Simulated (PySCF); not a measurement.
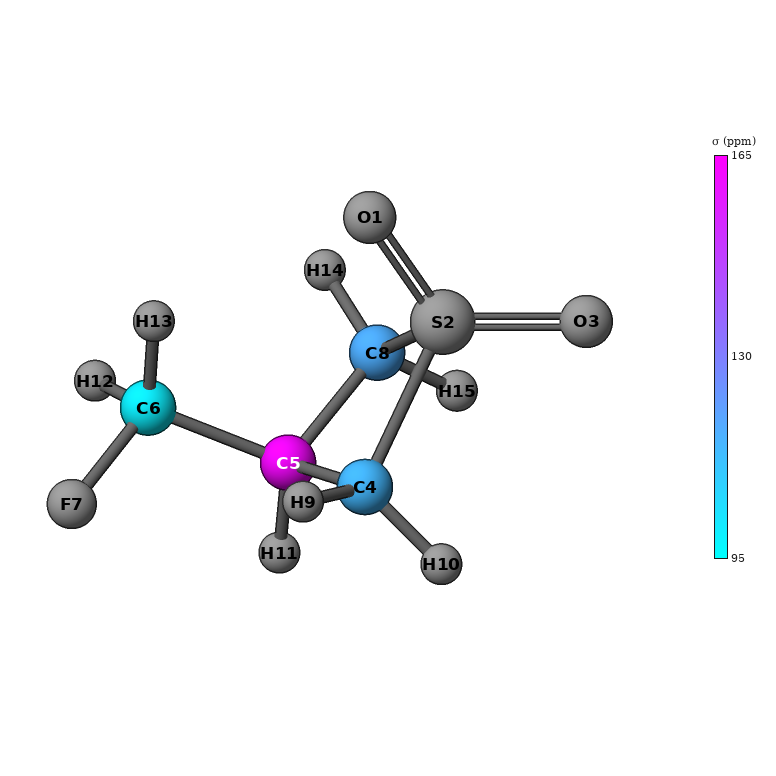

Atoms are coloured by their isotropic NMR shieldings (C only, the others grey). The computed structure is the end point of a GFN2-xTB optimisation. No frequency run is at hand to confirm it as a minimum. Properties computed with GIAO PBE0/pcSseg-1 NMR shielding, non-relativistic, gas phase (PySCF 2.14.0).

Which C atom is the most shielded (lowest chemical shift)?

Answer. C5 (162.5 ppm).

Which C atom is the least shielded (highest chemical shift)?

Answer. C6 (99.3 ppm).

How wide is the range of C shifts?

Answer. 63.2 ppm.

Give the isotropic NMR shieldings of the C atoms atom by atom.

```
atom  σ (ppm)
  C4    114.1
  C5    162.5
  C6     99.3
  C8    117.0
```

The PBE0/pcSseg-1 NMR shielding run behind this (15 atoms in its input) needed 28 s of wall time on one thread (processor not recorded).
